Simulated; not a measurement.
# NaCl (model cell, started as zinc blende): from the cell to its phonons, part 3 of 3

Aim: the vibrations of NaCl (model cell, started as zinc blende), their spectra, and whether the structure is stable.

DFT PBE, scalar-relativistic, plane waves, PAW; PAW set soft_1.

So far. Step 3 (Tight relaxation): The forces vanish by symmetry and the pressure is 0.000 GPa, within the tolerances set. The cell now holds 30.58 Å³/atom. Step 4 (Zone-centre response): Before it was imposed, the acoustic sum rule was missed by 8.4e-4 eV/Å² and the charge sum rule by 4.1e-5 e. Small misses are needed for a sound result but don't prove that mesh and cutoff are converged. The lowest optical mode is real, 185 cm⁻¹. The relaxed cell has a = 6.254 Å (conventional setting).

The structure was built from a prototype and need not be the compound's stable phase.

## Step 5: The dispersion

Stability and thermal properties need the whole zone. Linear response on a 4×4×4 q mesh gives force constants as far as a supercell of that size would, and the tensors from the zone-centre run are typed in so that the long-range dipole term is interpolated apart.

The input, input.yaml:

```yaml
crystal:
  lattice:
    - [0.0, 3.1271925821, 3.1271925821]
    - [3.1271925821, 0.0, 3.1271925821]
    - [3.1271925821, 3.1271925821, 0.0]
  atoms:
    - { symbol: Na, position: [0.0, 0.0, 0.0] }
    - { symbol: Cl, position: [0.25, 0.25, 0.25] }
kpoints:
  mp_grid: { grid: [8, 8, 8] }
hamiltonian:
  xc: pbe
  pseudopotentials: { kind: paw, paw: { folder: soft_1 } }
scf:
  occupations: { method: fixed }
output:
  eigenvalues: true
phonons:
  method: dfpt
  qmesh: [4, 4, 4]
  temperatures: { t_max: 1000, t_step: 50 }
  qpath:
    path:
      - [[0.0, 0.0, 0.0], [-0.5, -0.5, 0.0], [-0.375, -0.375, 0.25]]
      - [[-0.375, 0.0, 0.375], [0.0, 0.0, 0.0], [0.0, 0.0, 0.5], [-0.5, -0.25, 0.25], [-0.5, -0.5, 0.0]]
    npoints: 10
  non_analytic_term:
    high_frequency_dielectric_tensor: [[2.0742, 0.0, 0.0], [0.0, 2.0742, 0.0], [0.0, 0.0, 2.0742]]
    born_effective_charges:
      - { species: Na, tensor: [[1.0111, 0.0, 0.0], [0.0, 1.0111, 0.0], [0.0, 0.0, 1.0111]] }
      - { species: Cl, tensor: [[-1.0111, 0.0, 0.0], [0.0, -1.0111, 0.0], [0.0, 0.0, -1.0111]] }
    source: "zone-centre run at this cell"
```

On the command line:

```console
$ dft run input.yaml --threads 4 --pin off --max-ram 10240MiB --backend cpu --events-out ev --progress --plain --runs-dir out
```

Numbers of over 12 decimals in the logs are rounded to 6 here.

Log:

```text
Warning: phonons: the dynamical matrix that this run interpolates holds no multipole term above the dipole-dipole one, and a site of this crystal is no centre of inversion, so its interpolated transverse optical and acoustic branches and sound speeds can stay off near Gamma, and the density of states and the thermodynamics with them. What a run solves at a wave vector of phonons.qpoints, Gamma apart, where the deck admits one, is free of this, and under fd what a larger phonons.supercell samples
[...]
Crystal: 2 atoms, lattice volume = 61.164 Å³
Basis set: ecut = 420 eV, 1243 PW (Γ), exchange–correlation on 60×60×60 points (8 copies of the dense FFT grid, shifted against one another)
Bands: 12, of which v1, the nominal top of the filled ones, is band 8 counted from 1 (7 counted from 0)
Symmetry: 24 space group operations
k-points: 29 of 512 (time reversal used)
[...]
SCF iter   1: F=—  HF=-2570.402646 eV  |F-HF|=—  |Δ(HF+E_count)|=         —  Δρ=6.34e-2  dr2=1.98e0  ethr=3.10e-3  ⟨swp⟩=4.9  Hψ=2018  notcnv=0  defer=51
[...]
SCF iter   9: F=-2569.421845 eV  HF=-2569.421845 eV  |F-HF|=0.00e0  |Δ(HF+E_count)|=  1.00e-11  Δρ=5.63e-8  dr2=8.91e-13  ethr=1.00e-12  ⟨swp⟩=9.5  Hψ=2399  notcnv=0
SCF 1 converged in 9 iterations: F = -2569.421845 eV  dr2 = 8.91e-13
[...]
NSCF: frozen V_eff on 29 k-points
[...]
DFPT response loops at q = (0, 0, 0) (fractional): preconditioner auto → none (the input reference at scf.mixing.eps_inf says where Resta's filter doesn't serve); β = 0.50; Broyden in place of MSR1
[...]
SCF converged after 9 iterations
Free energy (F): -2569.421845 eV
[...]
Internal energy: -2569.421845 eV  (E = F + TS)
E sigma→0 (E₀):  -2569.421845 eV
Fermi energy:    -1.241862 eV
[...]
--- Band table (eV; the first three rows and the last of 29) ---
  k-point 0: bands = [... 4 lower, -13.3188, -1.2419, -1.2419, -1.2419, 3.6083, 9.7896, 9.7896, 9.7896]
  k-point 1: bands = [... 4 lower, -13.3005, -1.4235, -1.2552, -1.2552, 3.9544, 9.4076, 9.8850, 9.8850]
  k-point 2: bands = [... 4 lower, -13.2560, -1.7998, -1.2870, -1.2870, 4.7822, 8.6506, 9.7640, 9.7640]
  k-point 28: bands = [... 4 lower, -13.1514, -1.8845, -1.8254, -1.5678, 6.5494, 8.2309, 8.5535, 9.1930]
--- Phonons (Γ-DFPT): 2 representative perturbations + reference (Σ response iterations 6) ---
  ASR residual: 2.850e-4 → 0.000e0 eV/Å²; symmetrization residual: 2.526e-7 eV/Å²
  ASR residual per site (eV/Å²): 2.85e-4 1.23e-5
  Γ frequencies (cm⁻¹): 0.00 0.00 0.00 184.65 184.65 184.65
--- Phonons (arbitrary-q DFPT): 8 irreducible q on the 4×4×4 mesh ---
  q = [0.0000, 0.0000, 0.0000] (star 1, of the zone-centre solve; hermiticity 2.89e-7, symmetrization 2.87e-12): -0.00 -0.00 -0.00 184.65 184.65 184.65
  q = [0.0000, 0.0000, 0.2500] (star 8, 2 solved perturbations on 288 of 512 k-point pairs; hermiticity 1.82e-6, symmetrization 2.18e-12): 28.05 28.05 92.79 184.60 184.60 231.62
[...]
q = [0.0000, 0.2500, 0.2500] (star 6, 4 solved perturbations in 528 linear systems a pass and spin channel, the states on 164 of 512 k-point pairs; hermiticity 4.51e-7, symmetrization 7.40e-13): 47.79 47.79 89.52 185.01 185.01 231.92
[...]
sum rule: each row above includes the acoustic sum rule's correction from the zone centre's row sums; it moved no ω² by more than (1.84 cm⁻¹)²
  mesh force constants: q→R imaginary residual 1.73e-18; ASR residual 2.850e-4 → 0.000e0 eV/Å²; symmetrization residual 8.882e-16 eV/Å²
  interpolated dispersion: 63 rows × 6 modes
  density of states and harmonic sums: on the 20×20×20 q-mesh, interpolated from the force constants of a 4×4×4 supercell (with the dipole–dipole term of supplied tensors)
  largest difference from the sums on the solved wave vectors: F 1.14e-2 eV, S 1.55e-5 and C_V 4.00e-6 eV/K
  zero-point energy: 0.050914 eV/cell   skipped modes (ω ≤ 0): 3   left out of the sums: 6.25e-5 of the cell's modes: C_V's classical limit lies that fraction below 3 k_B per atom; for a crystal, a wire or a layer, F and S can be off by more, and a phonons.interpolated_qmesh denser along its periods is the remedy for the sampling
```

Run time: 46 s. Hardware: 4 threads of Intel Xeon Platinum 8488C (Sapphire Rapids), shared host; peak memory 1.1 GiB.

This step gave:

```
sum-rule residual before enforcement                       : 2.85e-4 eV/Å²
lowest frequency on the path                               : 0 cm⁻¹
highest frequency on the path or at a solved wavevector    : 250.1 cm⁻¹
mean frequency                                             : 136.9 cm⁻¹
Debye temperature (second moment)                          : 279 K
logarithmic mean frequency                                 : 118.3 cm⁻¹
lowest mode on the q mesh (acoustic modes at Γ apart)      : 28.05 cm⁻¹
zero-point energy per atom                                 : 25.46 meV
heat capacity at 300 K                                     : 23.90 J/(mol atoms K)
vibrational entropy at 300 K                               : 39.62 J/(mol atoms K)
edges of the widest gap between branches, on path and mesh : 156.8, 175.1 cm⁻¹
```

Frequencies (cm⁻¹) solved at each irreducible wavevector; negative means imaginary. Frequencies by wavevector, by row:

```
q in reciprocal lattice units  star  mode 1  mode 2  mode 3  mode 4  mode 5  mode 6
                        0 0 0     1       0       0       0   184.7   184.7   184.7
                     0 0 0.25     8    28.1    28.1    92.8   184.6   184.6   231.6
                     0 0 -0.5     4    39.3    39.3   156.8   184.6   184.6   193.3
                  0 0.25 0.25     6    47.8    47.8    89.5     185     185   231.9
                  0 0.25 -0.5    24    56.4    82.6   137.1   184.6   186.8   196.1
                 0 0.25 -0.25    12    41.8    86.1   119.6   184.1   188.9   204.1
                  0 -0.5 -0.5     3    68.8    68.8   154.4   184.7   184.7   192.9
              0.25 -0.5 -0.25     6      86    90.4   144.2   175.1   186.8   188.4
```

Interpolated from a 4×4×4 q mesh, with the LO-TO term (at Γ the limit along the path; where Γ stands inside the path, tables give the limit on arrival). The phonon branches at the labelled points (cm⁻¹):

```
    point  branch 1  branch 2  branch 3  branch 4  branch 5  branch 6
        Γ         0         0         0       185       185       250
        X        69        69       154       185       185       193
        U        60        99       146       179       185       191
jump to K        60        99       146       179       185       191
        Γ         0         0         0       185       185       250
        L        39        39       157       185       185       193
        W        86        90       144       175       187       188
        X        69        69       154       185       185       193
```

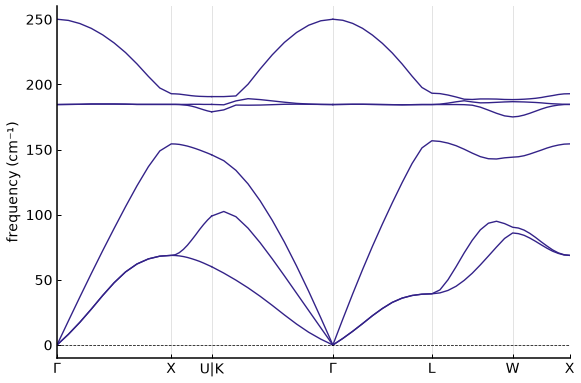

Phonon branches along the path.

The phonon density of states has structure finer than the step of the table below, so its rows give means over 20 cm⁻¹, whole bins alone (the curve runs from 1 to 249 cm⁻¹). Peaks (cm⁻¹: height): 185.0: 0.590.

Tetrahedra on a 20×20×20 mesh, mean over bins of 2 cm-1. Interpolated from a 4×4×4 q mesh. The phonon density of states by wavenumber; means over each step:

```
wavenumber (cm⁻¹)  phonon density of states (1/cm⁻¹/cell)
               20                                 0.00585
               40                                  0.0263
               60                                  0.0380
               80                                  0.0263
              100                                  0.0145
              120                                  0.0104
              140                                  0.0261
              160                                 0.00222
              180                                   0.106
              200                                  0.0273
              220                                  0.0111
```

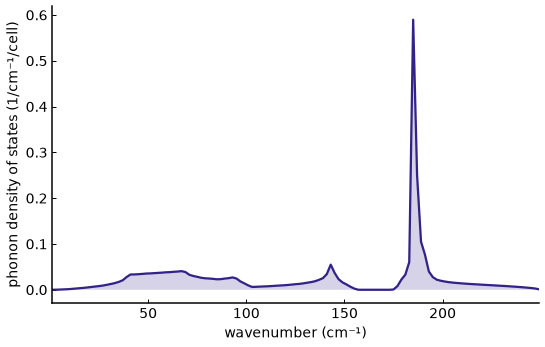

Phonon density of states, plotted against wavenumber.

The partial phonon density of states has structure finer than the step of the table below, so its rows give means over 10 cm⁻¹, whole bins alone (the curve runs from -10 to 266 cm⁻¹). Peaks (cm⁻¹: height): Cl 56.0: 0.0267, 142.8: 0.0360, 186.2: 0.118; Na 186.2: 0.187.

Phonopy on the run's constants, 15x15x15 mesh, Gaussian sigma 2.0 cm-1. Interpolated from a 4×4×4 q mesh. Table of partial phonon density of states by wavenumber; means over each step; values in 1/cm⁻¹/cell:

```
wavenumber (cm⁻¹)       Cl       Na
                0   1.3e-4   8.4e-5
               10  0.00109   7.0e-4
               20  0.00353  0.00230
               30  0.00755  0.00494
               40   0.0168   0.0111
               50   0.0207   0.0137
               60   0.0232   0.0155
               70   0.0211   0.0141
               80   0.0149  0.00978
               90   0.0148  0.00936
              100  0.00860  0.00517
              110  0.00483  0.00244
              120  0.00705  0.00317
              130   0.0111  0.00398
              140   0.0256  0.00487
              150   0.0153  0.00175
              160   7.3e-4   6.4e-5
              170   4.1e-5   6.1e-4
              180   0.0331   0.0617
              190   0.0516   0.0926
              200  0.00468   0.0151
              210  0.00419  0.00988
              220  0.00378  0.00751
              230  0.00319  0.00567
              240  0.00215  0.00354
              250   5.3e-4   8.4e-4
              260   3.5e-7   7.0e-7
```

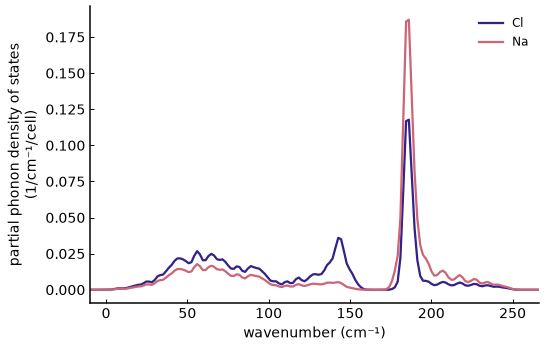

Partial phonon density of states against wavenumber.

Second derivatives of the energy by pair, one row for each kind of neighbour of each atom listed. Each entry sums the pair over the periodic images of the supercell that the q mesh stands for, and in a polar crystal it holds the long-range dipole part too. Force constants by pair, by row:

```
atom  neighbour  distance (Å)  third of the trace (eV/Å²)  along the pair's line (eV/Å²)
 Na1     itself             0                        2.23                              –
 Na1         Cl         2.708                     -0.5395                         -1.239
 Na1         Na         4.423                     -0.0084                        -0.1943
 Na1         Cl         5.186                    -5.00e-4                         0.0938
 Na1         Na         6.254                     -0.0023                        -0.0495
 Na1         Cl         6.816                      0.0155                         0.0689
 Cl2     itself             0                       2.419                              –
 Cl2         Na         2.708                     -0.5395                         -1.239
 Cl2         Cl         4.423                     -0.0269                        -0.2179
 Cl2         Na         5.186                    -5.00e-4                         0.0938
 Cl2         Cl         6.254                     -0.0024                         -0.049
 Cl2         Na         6.816                      0.0155                         0.0689
```

Harmonic thermodynamic functions per atom, from the density of states. Interpolated from a 4×4×4 q mesh. Thermodynamic functions, by row:

```
T (K)  F_vib (meV/atom)  S (J/mol-atom/K)  C_V (J/mol-atom/K)
    0             25.46                 0                   0
   50             24.27             6.307               9.601
  100              18.5             15.84               17.81
  200             -5.89             30.14               22.71
  300            -42.33             39.62                23.9
  400            -87.16             46.57               24.35
  500            -138.3             52.02               24.56
  600            -194.7             56.51               24.68
  700            -255.3             60.32               24.75
  800            -319.5             63.63               24.79
  900              -387             66.55               24.82
 1000            -457.4             69.17               24.84
```

Harmonic mean-square displacement, third of the trace. Interpolated from a 4×4×4 q mesh. Mean square displacements, by row:

```
T (K)  Na1 U_eq (Å²)  Cl2 U_eq (Å²)
    0        0.00683        0.00557
  100        0.01811        0.01663
  300        0.05003        0.04705
  600         0.0992        0.09353
```

Symmetry leaves 8 wavevectors to solve. The lowest mode among them, the acoustic zeros apart, lies at q = (0, 0, 0.25) and is real, 28.1 cm⁻¹.

## Step 6: Another isotope

An isotope changes the mass and not the force constants, so no new electronic calculation is needed; the shifts show which modes move this element.

The same force constants with the mass of Cl changed from 35.450 to 36.966 u (phonopy, no LO-TO term). Both lists are sorted by frequency; levels can cross, so a row need not hold one and the same mode. Modes under 3 cm⁻¹ are left out. Isotope shifts, by row:

```
          q  rank  natural mass (cm⁻¹)  changed mass (cm⁻¹)
      0 0 0     4                184.7                183.2
      0 0 0     5                184.7                183.2
      0 0 0     6                184.7                183.2
   0 0 0.25     1                28.05                27.69
   0 0 0.25     2                28.05                27.69
   0 0 0.25     3                92.79                91.55
   0 0 0.25     4                184.6                183.1
   0 0 0.25     5                184.6                183.1
   0 0 0.25     6                231.6                229.9
   0 0 -0.5     1                39.31                38.81
   0 0 -0.5     2                39.31                38.81
   0 0 -0.5     3                156.8                153.7
   0 0 -0.5     4                184.6                183.1
   0 0 -0.5     5                184.6                183.1
   0 0 -0.5     6                193.3                193.1
0 0.25 0.25     1                47.79                47.19
0 0.25 0.25     2                47.79                47.19
0 0.25 0.25     3                89.52                88.31
0 0.25 0.25     4                  185                183.5
0 0.25 0.25     5                  185                183.5
0 0.25 0.25     6                231.9                230.2
```

A mode of this element alone would shift by -2.07 %. The highest zone-centre frequency without the field goes from 184.7 to 183.2 cm⁻¹ (-0.8 %). The product of the frequency ratios over all optical modes at Γ is 0.976; the product rule, (m/m′)^(3k/2) (M′/M)^(3/2) with k = 1 such atoms and M the mass of the cell, gives 0.976.

## Step 7: Summary of results

| Item | Value |
| --- | --- |
| space group after relaxation (within 0.01 Å) | F-43m |
| volume per atom | 30.6 Å³ |
| gap on the k-mesh | 4.85 eV |
| highest optical mode at the zone centre (no LO-TO term) | 185 cm⁻¹ |
| top of the zone-centre spectrum with the field | 250 cm⁻¹ |
| lowest optical zone-centre mode | 185 cm⁻¹ |
| mean high-frequency dielectric constant | 2.07 |
| mean static dielectric constant | 3.80 |
| largest Born charge (third of the trace) | 1.01 e |
| lowest mode on the q mesh (acoustic modes at Γ apart) | 28.1 cm⁻¹ |
| highest frequency on the path or at a solved wavevector | 250 cm⁻¹ |
| zero-point energy per atom | 25.5 meV |
| heat capacity at 300 K | 23.9 J/(mol atoms K) |
| vibrational entropy at 300 K | 39.6 J/(mol atoms K) |
| Debye temperature (second moment) | 279 K |
| imaginary modes on the 4×4×4 q mesh | none |

In words: The structure is a minimum as far as tested: no mode is imaginary at the 8 irreducible wavevectors of the 4×4×4 mesh, and the softest away from the acoustic zeros lies at 28 cm⁻¹. Without the field, the optical modes at Γ form one degenerate level at 185 cm⁻¹. With the macroscopic field of the longitudinal modes the top of the zone-centre spectrum lies at 250 cm⁻¹, against 185 cm⁻¹ without it. Lattice motion raises the mean dielectric constant from 2.074 to 3.804. The strongest infrared line is at 185 cm⁻¹. Averaged over orientations, the strongest Raman line at 532 nm and 300 K is at 185 cm⁻¹, among the modes without the field; their longitudinal partners can be Raman active too. On the path and the mesh, the widest gap between branches runs from 157 to 175 cm⁻¹. The program warns that the interpolation holds no quadrupole term, so branches close to Γ can be off in this crystal. The starting cell was built on a prototype and not taken from a measurement, so the phase need not exist. These are harmonic frequencies at zero temperature: anharmonic shifts, linewidths and thermal expansion are left out.

[Logs are printed without paths, hosts, clocks, repeated set-up lines and the standing remarks that a program may print on its own settings, such as how far it seeks lower states.]

[Hosts, paths, dates, database ids (printed as entryN), source tags and the programs' standing remarks are cut or masked in the printed files.]
